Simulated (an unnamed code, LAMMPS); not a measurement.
# Amorphous P2O5 (63 atoms): a short ab initio trajectory, part 3 of 3

Aim: follow amorphous P2O5 (63 atoms) for a short time with forces from DFT, then look at structure and electrons in the last frame.

unnamed code; Kohn-Sham DFT, PBE, PAW (set soft_2), plane waves.

The cell: 18 P and 45 O. The quench rate of 10 K/ps is many orders above laboratory rates. The starting topology of bonds comes from the classical model. Only the Γ point is sampled, in a cell whose shortest periodic width is 9 Å.

So far. Step 3 (Dynamics started at 300 K): Over the second half of 200 fs the temperature averages 503 K, falling from about 599 to 422 K (means over the first and last quarter of that half). The conserved energy stays within 0.48 meV/atom, peak to peak. From first frame to last O has the largest mean square displacement, 0.32 Å² at the end; the farthest move is 1.02 Å. The mean temperature of 503 K lies well off the 300 K of the input, so the thermostat hasn't yet brought the run to equilibrium.

## (5) Single point at the last frame (continued)

Density of states as counts of states in windows of 1 eV (from the Fermi level), total and the larger projections:

```tsv
from (eV)	to (eV)	total	O p	P p	O s
-18	-17	7.7	0.4	1.5	5.5
-17	-16	0.2	0.0	0.1	0.2
-16	-15	0.0	0.0	0.0	0.0
-15	-14	4.0	2.3	0.5	0.5
-14	-13	5.4	3.1	0.8	0.6
-13	-12	6.6	4.0	1.1	0.6
-12	-11	8.6	5.5	1.7	0.5
-11	-10	8.9	5.9	1.9	0.5
-10	-9	10.5	7.1	2.4	0.4
-9	-8	6.2	4.3	1.5	0.2
-8	-7	11.1	8.3	1.3	1.1
-7	-6	25.1	19.9	2.1	2.1
-6	-5	29.0	23.2	2.1	2.4
-5	-4	37.6	31.7	2.0	2.5
-4	-3	32.7	28.5	1.6	1.7
-3	-2	30.6	27.5	1.7	0.7
-2	-1	36.5	33.6	1.6	0.3
-1	0	16.4	15.3	0.5	0.1
0	1	1.0	1.0	0.0	0.0
1	2	0.0	0.0	0.0	0.0
2	3	1.0	0.2	0.1	0.2
3	4	3.0	0.6	0.5	0.5
4	5	11.8	2.7	2.7	1.6
```

With fixed occupations the program's Fermi level is the highest filled level; weight inside the gap is the broadening of levels at its edges.

Between -26 and -18 eV lie 82 more states.

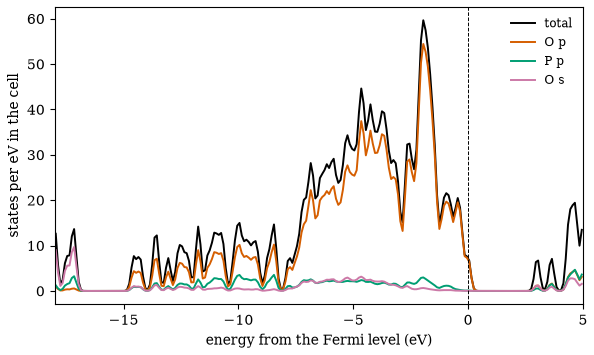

Total and projected density of states, with the broadening of the input.

The levels nearest the highest filled one (over half full), pooled over k-points and spins:

```tsv
level less the highest filled one (eV)	occupation
-0.728	2
-0.515	2
-0.495	2
-0.364	2
-0.272	2
0	2
3.00	0
3.62	0
4.35	0
4.42	0
4.55	0
4.67	0
```

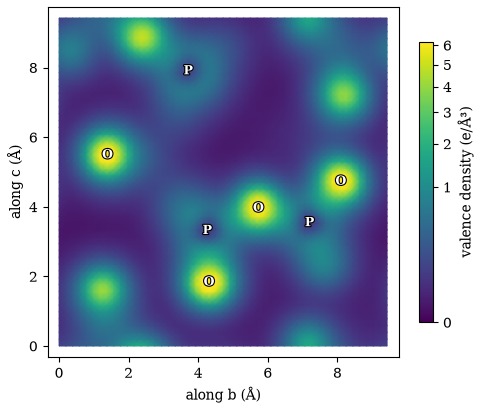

Valence density in the bc plane at fractional x = 0.659, with atoms of P and O within 0.2 Å of it. It is the smooth field of the valence electrons, not physical close to the nuclei. The map starts off the cell's origin, so that atoms lie inside it. The colour scale is stretched toward low values.

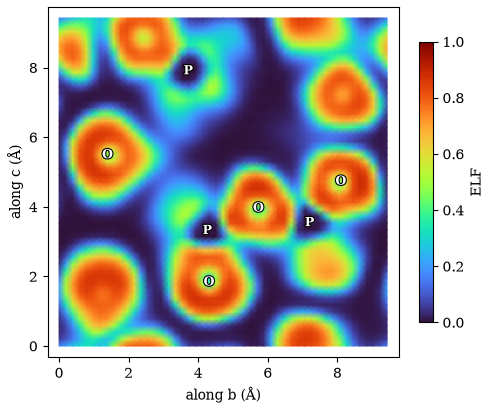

ELF in the bc plane at fractional x = 0.659, with atoms of P and O within 0.2 Å of it. It is the smooth field of the valence electrons, not physical close to the nuclei. The map starts off the cell's origin, so that atoms lie inside it.

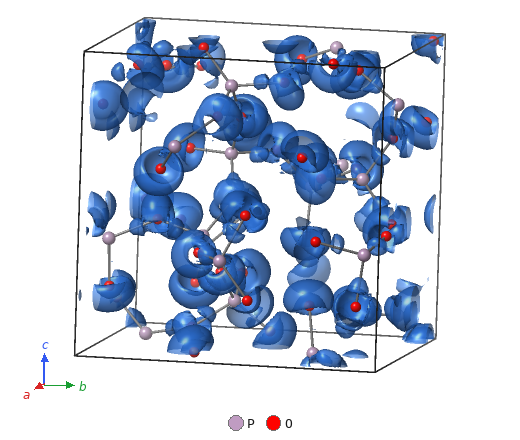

Surface of ELF = 0.81. Bonds to atoms that aren't drawn are left out.

A closer look about P15, which has 3 bonded neighbours where the commonest count for P is 4: 13 atoms, nearest first, numbered in the order of the input, with positions taken from that point.

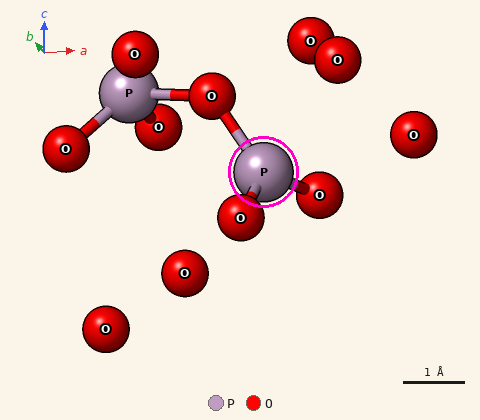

The atoms of the table, within 3.7 Å (arrows a, b, c point along x, y, z); some may hide others; the central atom is ringed.

```tsv
atom	x	y	z	distance (Å)	bonds	Fx	Fy	Fz (eV/Å)
P15	0.00	0.00	0.00	0.00	3	3.10	-0.21	-2.44
O50	-0.61	-1.19	-0.49	1.42	1	-1.33	-2.32	-0.37
O26	1.09	0.77	-0.59	1.46	1	0.19	0.78	0.11
O21	-0.73	0.66	1.17	1.53	2	-2.89	2.55	3.11
O22	2.25	-1.36	0.83	2.76	1	0.34	0.16	0.28
P12	-1.91	1.79	1.03	2.81	4	0.37	-4.31	-0.11
O43	-1.22	2.78	0.22	3.05	2	0.83	2.25	0.30
O29	-3.08	1.17	0.27	3.30	2	-0.74	-0.46	-1.16
O52	-2.36	-1.15	2.32	3.50	1	-0.34	-1.55	1.34
O59	0.75	-2.58	2.40	3.60	2	-0.79	0.53	1.17
O60	-0.79	2.73	-2.24	3.62	1	0.22	1.29	1.85
O40	1.38	3.05	1.51	3.67	1	0.02	0.66	-0.65
O45	-2.56	0.39	-2.62	3.68	1	0.59	-0.56	-0.89
```

The column of bonds counts only the pairs O-P within 2.08 Å; other neighbours, such as metal atoms beside each other in a compound, aren't counted, and periodic images can show an atom twice.

## (6) What came out

```
mean temperature, second half                                : 503.1 K
temperature swing, second half                               : 89.55 K
slope of the conserved energy against time, by least squares : -1.102 meV/atom/ps
free energy per atom                                         : -621.2269 eV/atom
pressure                                                     : 0.6184 GPa
r.m.s. force component                                       : 1.272 eV/Å
gap (highest filled to lowest empty level)             : 3.005 eV
wall time of the 2 DFT runs                                  : 8.4 min
```

**Reading.** Over the second half of 200 fs the temperature averages 503 K, falling from about 599 to 422 K (means over the first and last quarter of that half). The conserved energy stays within 0.48 meV/atom, peak to peak. The mean temperature of 503 K lies well off the 300 K of the input, so the thermostat hasn't yet brought the run to equilibrium. The count of bonds goes from 73 in the first frame to 71 in the last, by one set of cutoffs: 2 pairs passed out of them and 0 came within. The run spans 0.20 ps, too short for its means to be equilibrium values. Counting bonds as in the table, 58 % of O atoms have 2 and 94 % of P atoms have 4 bonded neighbours. 58 % of the oxygens bridge two formers (P) and 42 % are non-bridging.

The highest filled and lowest empty levels differ by 3.00 eV (at Γ alone); a semilocal functional tends to put such gaps too low. In a disordered cell it changes from sample to sample, and tail or defect levels can set it.

Caveats: The starting topology of bonds comes from the classical model; in DFT 2 of its 73 bonded pairs passed out of the cutoffs and 0 came within them. The pressure of a single frame lacks the kinetic term, about 0.52 GPa here.

Wall times in the study that this comes from, which may hold more runs than are used here (P2O5, 63 atoms), on shared hosts:

| program | run | level | k-mesh | cutoff | hardware | wall time |
| --- | --- | --- | --- | --- | --- | --- |
| unnamed code | dynamics of 200 steps | PBE | 1×1×1 | 420 eV | 4 threads of Arm Neoverse V2 | 8.3 min |
| unnamed code | SCF and DOS | PBE | 1×1×1 | 420 eV | 4 threads of Arm Neoverse V2 | 7.4 s |

[Logs are printed without paths, hosts, clocks, repeated set-up lines and the standing remarks that a program may print on its own settings, such as how far it seeks lower states.]

[Hosts, paths, dates, database ids (printed as entryN), source tags and the programs' standing remarks are cut or masked in the printed files.]
